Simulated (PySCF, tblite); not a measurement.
# C4H11N: protonation, NMR shifts

Aim: compute the protonation, NMR shifts of C4H11N (`CCNCC`).

Programs: tblite 0.8.0 and PySCF 2.14.0, with routines of our own; each step states its level. All values are computed. Atoms count from 0.

## 1. The system as given

16 atoms, charge 0, multiplicity 1; geometry from: start built from the parent or by distance geometry.

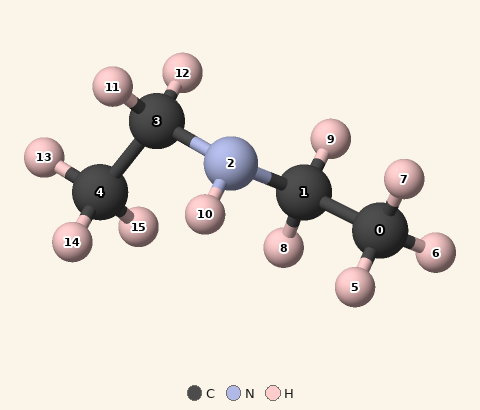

The starting geometry (carbon dark grey, nitrogen light blue, hydrogen pink).

## 2. Optimising the geometry with GFN2-xTB

What the job is given:

```
{"job": {"kind": "relax", "xc": "GFN2-xTB", "basis": "xTB"}, "charge": 0, "multiplicity": 1}
C      2.378500    -0.230000     0.407800
C      0.905200    -0.502600     0.014700
N      0.187900     0.735200    -0.031300
C     -1.218800     0.571800    -0.478900
C     -2.108700    -0.040300     0.637000
H      2.418800     0.258100     1.384700
H      2.932700    -1.151700     0.447400
H      2.852900     0.436800    -0.320400
H      0.494100    -1.191200     0.785000
H      0.888300    -1.024000    -0.926600
H      0.190100     1.210600     0.862100
H     -1.623300     1.535700    -0.726400
H     -1.278300    -0.049000    -1.352100
H     -3.137800    -0.063600     0.274400
H     -2.076700     0.581400     1.541000
H     -1.820200    -1.059400     0.895000
```

Command:

```sh
$ OMP_NUM_THREADS=1 python redox_run.py task.json out
```

One launch serves the whole session: the jobs run in the order shown.

Output:

```text
step      E/eV     max force
  0    -464.81423    1.798
  1    -464.90060    0.471
  2    -464.90958    0.267
  3    -464.91988    0.159
  4    -464.92292    0.137
  5    -464.92573    0.145
  6    -464.92692    0.132
  7    -464.92825    0.095
  8    -464.92912    0.062
  9    -464.92975    0.069
 10    -464.93020    0.061
 11    -464.93059    0.048
 12    -464.93088    0.050
 13    -464.93108    0.039
 14    -464.93124    0.031
 15    -464.93141    0.029
 16    -464.93158    0.034
 17    -464.93176    0.035
 18    -464.93192    0.033
 19    -464.93204    0.024
 20    -464.93213    0.023
 21    -464.93221    0.022
 22    -464.93229    0.021
 23    -464.93235    0.024
 24    -464.93240    0.019
 25    -464.93244    0.016
 26    -464.93248    0.024
 27    -464.93255    0.026
 28    -464.93261    0.019
 29    -464.93266    0.014
 30    -464.93269    0.014
 31    -464.93271    0.016
 32    -464.93276    0.019
 33    -464.93280    0.022
 34    -464.93285    0.018
 35    -464.93288    0.016
 36    -464.93291    0.016
 37    -464.93295    0.019
 38    -464.93300    0.018
 39    -464.93306    0.017
 40    -464.93312    0.019
 41    -464.93318    0.022
 42    -464.93324    0.018
 43    -464.93329    0.014
 44    -464.93332    0.013
 45    -464.93335    0.014
 46    -464.93338    0.014
 47    -464.93341    0.013
 48    -464.93343    0.014
 49    -464.93346    0.014
 50    -464.93348    0.014
 51    -464.93350    0.009
```

Step by step: (not every step is listed)

| step | energy from step 0 (eV) | largest force (eV/Å) |
| --- | --- | --- |
| 0 | 0.0000 | 1.7983 |
| 1 | -0.0864 | 0.4710 |
| 2 | -0.0953 | 0.2665 |
| 3 | -0.1056 | 0.1593 |
| 4 | -0.1087 | 0.1373 |
| 5 | -0.1115 | 0.1451 |
| 6 | -0.1127 | 0.1324 |
| 7 | -0.1140 | 0.0949 |
| 8 | -0.1149 | 0.0618 |
| 11 | -0.1164 | 0.0475 |
| 14 | -0.1170 | 0.0314 |
| 17 | -0.1175 | 0.0352 |
| 20 | -0.1179 | 0.0229 |
| 23 | -0.1181 | 0.0237 |
| 26 | -0.1182 | 0.0244 |
| 29 | -0.1184 | 0.0144 |
| 32 | -0.1185 | 0.0188 |
| 35 | -0.1187 | 0.0164 |
| 38 | -0.1188 | 0.0177 |
| 41 | -0.1189 | 0.0218 |
| 44 | -0.1191 | 0.0126 |
| 46 | -0.1191 | 0.0139 |
| 47 | -0.1192 | 0.0133 |
| 48 | -0.1192 | 0.0140 |
| 49 | -0.1192 | 0.0136 |
| 50 | -0.1192 | 0.0137 |
| 51 | -0.1193 | 0.0095 |

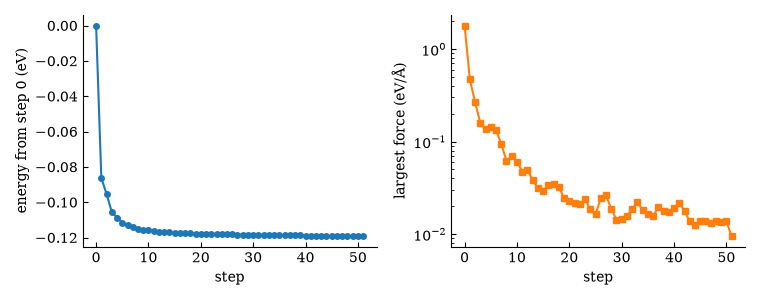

Energy and force, step by step.

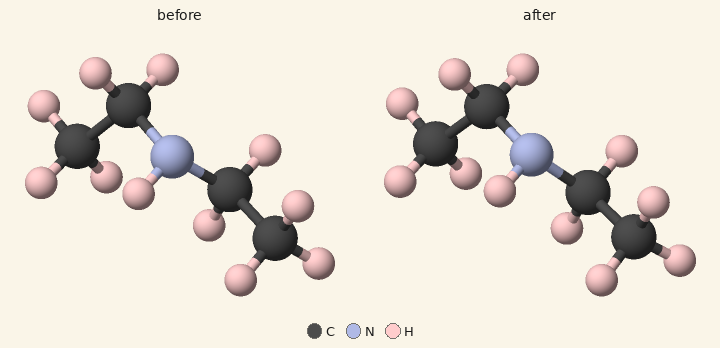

Before and after, at one scale.

Close pairs (by a distance rule), those that changed most:

| bond | before (Å) | after (Å) | change (Å) |
| --- | --- | --- | --- |
| N2–C3 | 1.485 | 1.448 | -0.037 |
| C0–C1 | 1.549 | 1.523 | -0.026 |
| C3–H12 | 1.073 | 1.094 | +0.021 |
| C3–H11 | 1.074 | 1.095 | +0.020 |
| C3–C4 | 1.553 | 1.533 | -0.020 |
| C1–N2 | 1.431 | 1.451 | +0.019 |
| C1–H9 | 1.076 | 1.095 | +0.018 |
| C0–H6 | 1.076 | 1.087 | +0.011 |

The end geometry stands in the next job.

## 3. Infrared spectrum with GFN2-xTB

What the job is given:

```
{"job": {"kind": "ir", "xc": "GFN2-xTB", "basis": "xTB"}, "charge": 0, "multiplicity": 1}
C      2.373224    -0.220549     0.400084
C      0.916009    -0.525861     0.080385
N      0.174065     0.713320    -0.053771
C     -1.213292     0.570947    -0.442412
C     -2.136469    -0.044056     0.616081
H      2.458282     0.241403     1.381523
H      2.961834    -1.134096     0.395505
H      2.776529     0.465747    -0.339189
H      0.509474    -1.196699     0.857086
H      0.849347    -1.048281    -0.879206
H      0.236237     1.243580     0.810762
H     -1.578662     1.570978    -0.696779
H     -1.239003    -0.037640    -1.350918
H     -3.161551    -0.057665     0.255189
H     -2.101326     0.541834     1.533420
H     -1.839895    -1.065074     0.845610
```

Output:

```text
mode    cm-1     km/mol
  1      66.2      0.39
  2     121.0      1.06
  3     200.5      0.52
  4     221.1      0.37
  5     296.2      3.37
  6     354.5      2.87
  7     489.2      0.40
  8     782.9     65.92
  9     821.8     26.40
 10     842.9      6.09
 11     913.1      8.27
 12     967.2      2.64
 13    1046.9     10.99
 14    1067.4      8.72
 15    1089.4      4.60
 16    1117.3     34.51
 17    1183.0     33.76
 18    1198.9      9.36
 19    1248.9      0.01
 20    1280.2      4.24
 21    1329.5     16.08
 22    1343.0      3.91
 23    1402.6      3.92
 24    1406.6      8.84
 25    1416.6     32.64
 26    1480.5      0.12
 27    1491.9      2.01
 28    1493.0      3.08
 29    1501.5      2.71
 30    1502.0      1.55
 31    1506.1      2.02
 32    2810.6    106.10
 33    2942.2     35.02
 34    2949.0     49.82
 35    2960.3     48.74
 36    3020.2     44.82
 37    3028.6     53.27
 38    3035.1     46.71
 39    3042.1     34.32
 40    3042.8     33.90
 41    3052.1     28.12
 42    3354.9     18.07
ZPE 385.317  H(298)-E 406.140  G(298)-E 306.471 kJ/mol  S 334.29 J/(mol K)
```

Which atoms move in the most intense modes:

| cm⁻¹ | km/mol | atoms |
| --- | --- | --- |
| 783 | 65.9 | H10 46 %, N2 14 % |
| 2811 | 106.1 | H8 92 % |
| 2942 | 35.0 | H11 76 % |
| 2949 | 49.8 | H9 83 % |
| 2960 | 48.7 | H12 84 % |
| 3020 | 44.8 | H14 90 % |
| 3029 | 53.3 | H5 90 % |
| 3035 | 46.7 | H15 78 %, H13 12 % |

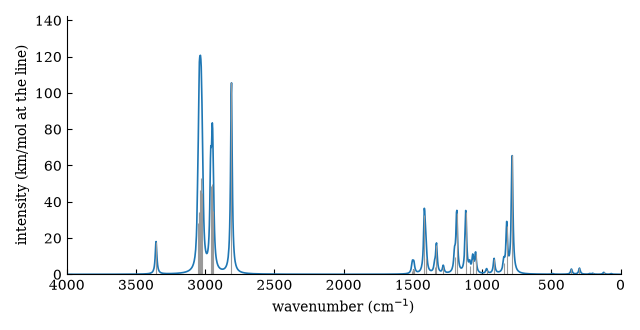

The infrared spectrum from these modes, unscaled. Lines are broadened to a width of 14 cm⁻¹ (Lorentzian).

## 4. Geometry optimisation at PBE0-D3(BJ)/def2-SVP

Settings changed since step 3:

```diff
@@ -1,2 +1,2 @@
-{"job": {"kind": "ir", "xc": "GFN2-xTB", "basis": "xTB"}, "charge": 0, "multiplicity": 1}
+{"job": {"xc": "PBE0", "basis": "def2-SVP", "d3": "d3bj", "grid": 1, "kind": "geom"}, "charge": 0, "multiplicity": 1}
 C      2.373224    -0.220549     0.400084
```

Output:

```text
step   0  E = -213.38456123  max force = 0.014318
step   1  E = -213.38605485  max force = 0.003184
step   2  E = -213.38609145  max force = 0.000309
step   3  E = -213.38609545  max force = 0.000493
step   4  E = -213.38609464  max force = 0.000465
step   5  E = -213.38609408  max force = 0.000175
optimisation converged
```

Wall time 30 s (1 thread of Arm Neoverse V1, shared host); peak memory 0.53 GiB.

Step by step:

| step | energy from step 0 (eV) | largest force component (eV/Å) |
| --- | --- | --- |
| 0 | 0.0000 | 0.7363 |
| 1 | -0.0406 | 0.1637 |
| 2 | -0.0416 | 0.0159 |
| 3 | -0.0417 | 0.0254 |
| 4 | -0.0417 | 0.0239 |
| 5 | -0.0417 | 0.0090 |

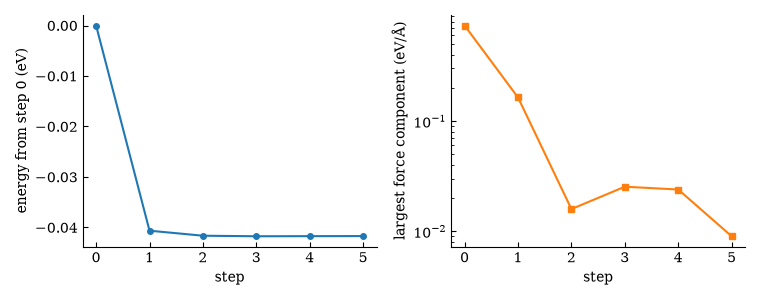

Energy and force, step by step.

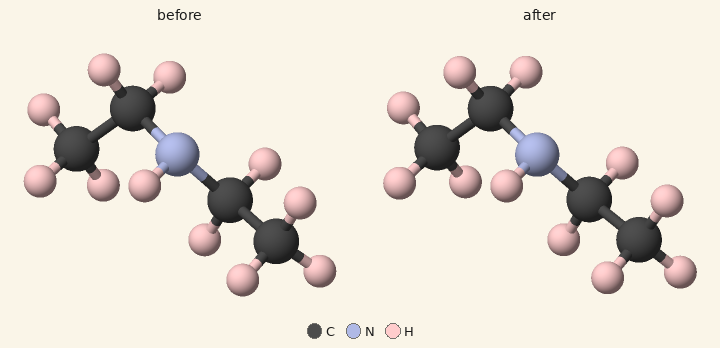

Before and after, at one scale.

Distances of close pairs at the start and the end, largest changes first:

| bond | before (Å) | after (Å) | change (Å) |
| --- | --- | --- | --- |
| C0–H5 | 1.088 | 1.103 | +0.015 |
| C4–H13 | 1.087 | 1.101 | +0.014 |
| C0–H7 | 1.086 | 1.100 | +0.014 |
| C4–H14 | 1.089 | 1.103 | +0.014 |
| C0–H6 | 1.087 | 1.100 | +0.013 |
| C4–H15 | 1.088 | 1.101 | +0.013 |
| C3–H12 | 1.094 | 1.105 | +0.011 |
| C1–H9 | 1.095 | 1.105 | +0.010 |

The final coordinates are the input of the step that follows.

| at the end point | value |
| --- | --- |
| point group (found at 0.08 Å tolerance) | C1 |
| rotational constants (GHz, main isotopes) | 13.053, 2.387, 2.227 |
| dipole moment (D) | 0.85 |

## 5. Harmonic vibrations (C4H11N): PBE0-D3(BJ)/def2-SVP

What the job is given:

```
{"job": {"xc": "PBE0", "basis": "def2-SVP", "d3": "d3bj", "grid": 2, "kind": "hessian"}, "charge": 0, "multiplicity": 1}
C      2.375616    -0.282822     0.358802
C      0.901159    -0.520777     0.093158
N      0.188719     0.729884    -0.030639
C     -1.207096     0.639942    -0.395844
C     -2.135122    -0.042223     0.606748
H      2.525055     0.238741     1.318689
H      2.930506    -1.231418     0.409904
H      2.813592     0.342672    -0.433103
H      0.496370    -1.196562     0.879441
H      0.782656    -1.068939    -0.858813
H      0.299793     1.282960     0.817105
H     -1.572485     1.663071    -0.589267
H     -1.267673     0.115330    -1.366129
H     -3.175290    -0.042656     0.245123
H     -2.119921     0.479491     1.577949
H     -1.847869    -1.089782     0.786032
```

Output:

```text
coarse grid: 12232 points
cycle   1  E = -213.3197049696  dE =  2.136e-01  |g| = 3.755e-01  |ddm| = 3.702e+00
cycle   2  E = -213.3156320092  dE =  4.073e-03  |g| = 4.113e-01  |ddm| = 9.435e-01
cycle   3  E = -213.3585503776  dE = -4.292e-02  |g| = 3.808e-02  |ddm| = 5.081e-01
cycle   4  E = -213.3587713440  dE = -2.210e-04  |g| = 2.020e-02  |ddm| = 5.634e-02
cycle   5  E = -213.3588602588  dE = -8.891e-05  |g| = 4.026e-03  |ddm| = 2.304e-02
cycle   6  E = -213.3588638299  dE = -3.571e-06  |g| = 5.662e-04  |ddm| = 4.471e-03
final grid: 114920 points
cycle   7  E = -213.3861128161  dE = -3.018e-05  |g| = 7.881e-03  |ddm| = 3.055e-02
cycle   8  E = -213.3861086607  dE =  4.155e-06  |g| = 8.875e-03  |ddm| = 1.821e-02
cycle   9  E = -213.3861294652  dE = -2.080e-05  |g| = 3.818e-04  |ddm| = 9.945e-03
cycle  10  E = -213.3861294903  dE = -2.511e-08  |g| = 1.923e-04  |ddm| = 5.892e-04
cycle  11  E = -213.3861294983  dE = -7.939e-09  |g| = 2.611e-05  |ddm| = 1.991e-04
cycle  12  E = -213.3861294984  dE = -1.413e-10  |g| = 7.954e-06  |ddm| = 3.932e-05
cycle  13  E = -213.3861294984  dE = -1.660e-11  |g| = 1.234e-06  |ddm| = 8.311e-06
converged SCF energy = -213.3861294984

mode    cm-1
  1      76.9
  2     128.5
  3     214.7
  4     263.2
  5     311.2
  6     362.1
  7     502.6
  8     718.9
  9     782.7
 10     815.7
 11     884.5
 12     941.2
 13    1060.4
 14    1075.3
 15    1095.8
 16    1139.8
 17    1215.2
 18    1231.4
 19    1279.9
 20    1331.2
 21    1361.0
 22    1373.6
 23    1395.1
 24    1411.4
 25    1450.8
 26    1457.4
 27    1462.2
 28    1472.6
 29    1476.1
 30    1498.0
 31    1510.1
 32    2952.1
 33    3044.8
 34    3048.7
 35    3052.8
 36    3062.9
 37    3094.2
 38    3141.4
 39    3142.7
 40    3151.1
 41    3165.3
 42    3557.3
ZPE 393.049  H(298)-E 413.562  G(298)-E 314.682 kJ/mol  S 331.64 J/(mol K)
```

Run time: 5.1 min. Hardware: 1 thread of Arm Neoverse V1, shared host; peak memory 1.8 GiB.

Zero-point energy 393.05 kJ/mol (xTB gave 385.32).

## 6. Single point (C₄H₁₁N): wB97X-D3(BJ)/def2-TZVP

Geometry: PBE0-D3(BJ)/def2-SVP.

Settings changed since step 5:

```diff
@@ -1,2 +1,2 @@
-{"job": {"xc": "PBE0", "basis": "def2-SVP", "d3": "d3bj", "grid": 2, "kind": "hessian"}, "charge": 0, "multiplicity": 1}
+{"job": {"kind": "sp", "xc": "wB97X", "basis": "def2-TZVP", "d3": "d3bj", "grid": 2}, "charge": 0, "multiplicity": 1}
 C      2.375616    -0.282822     0.358802
```

Output:

```text
coarse grid: 12232 points
cycle   1  E = -213.9837468832  dE =  4.603e-01  |g| = 2.919e-01  |ddm| = 2.575e+00
cycle   2  E = -213.9992586086  dE = -1.551e-02  |g| = 1.888e-01  |ddm| = 3.809e-01
cycle   3  E = -214.0058458510  dE = -6.587e-03  |g| = 4.472e-02  |ddm| = 1.481e-01
cycle   4  E = -214.0062625465  dE = -4.167e-04  |g| = 1.288e-02  |ddm| = 4.714e-02
cycle   5  E = -214.0063010790  dE = -3.853e-05  |g| = 3.200e-03  |ddm| = 1.312e-02
cycle   6  E = -214.0063040139  dE = -2.935e-06  |g| = 6.511e-04  |ddm| = 4.704e-03
final grid: 114920 points
cycle   7  E = -213.9885141046  dE = -5.331e-05  |g| = 2.986e-03  |ddm| = 3.365e-02
cycle   8  E = -213.9885155990  dE = -1.494e-06  |g| = 1.789e-03  |ddm| = 5.463e-03
cycle   9  E = -213.9885163325  dE = -7.335e-07  |g| = 2.543e-04  |ddm| = 1.376e-03
cycle  10  E = -213.9885163583  dE = -2.587e-08  |g| = 5.088e-05  |ddm| = 7.174e-04
cycle  11  E = -213.9885163596  dE = -1.315e-09  |g| = 2.846e-05  |ddm| = 1.679e-04
converged SCF energy = -213.9885163596
```

Run time: 11 s. Hardware: 1 thread of Arm Neoverse V1, shared host; peak memory 0.77 GiB.

(Continued in part 2 of 3.)
